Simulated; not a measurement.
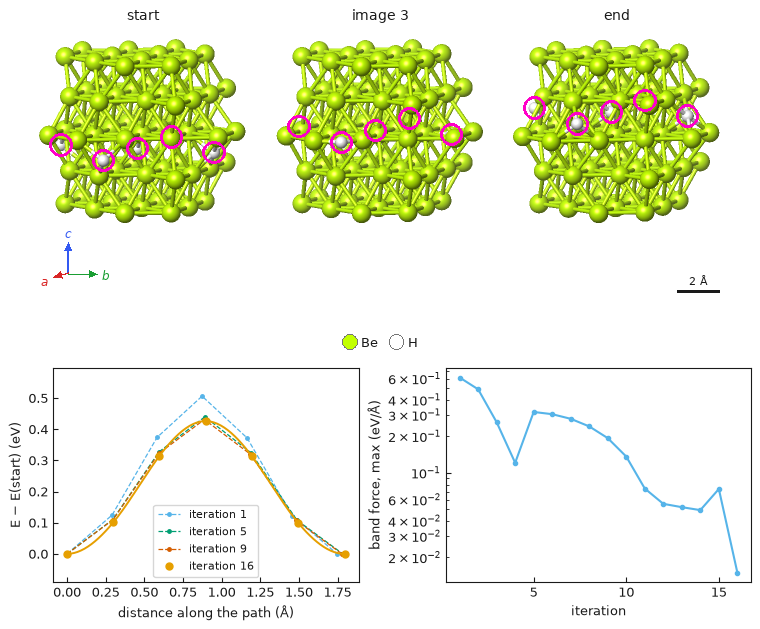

A search for the minimum-energy path of Be with an interstitial H (17 atoms in the cell) by the nudged elastic band. Images are numbered from 0 (start) to 6 (end). The plot follows the band through its iterations. Style: ball-and-stick. Shown: the atoms within 5.1 Å of the middle of the path, slightly off an axis. The moving atom is ringed, with any periodic copies. Bonds to atoms that aren't drawn are left out.

Computed with DFT LDA, scalar-relativistic, plane waves, PAW. Settings: plane-wave cutoff 420 eV; k-point mesh 4 × 4 × 3; Gaussian smearing 0.1 eV; 5 movable images; climbing image; force threshold 0.05 eV/Å; iteration limit 62; optimiser FIRE; starting path by straight interpolation.

Judge this run.

Answer. The run is converged, with reservations. The band converged in 16 iterations. The largest component of the band force went from 0.61 to 0.015 eV/Å. The climbing image converged on the top of the path. A check of its curvatures didn't confirm a first-order saddle. The first iteration put the highest image at 0.51 eV. The two ends have the same energy, and the highest point, image 3, lies 0.43 eV above the start.

Limits of the set-up: the k-point mesh is coarse for a cell with partly filled bands; the periodic images lie only 4.0 Å apart, so the values are limited by the cell's size.

The run took 9.3 min on 1 thread of Intel(R) Xeon(R) Platinum 8259CL CPU @ 2.50GHz (Skylake/Cascade Lake) (shared host), peak memory 0.67 GiB.
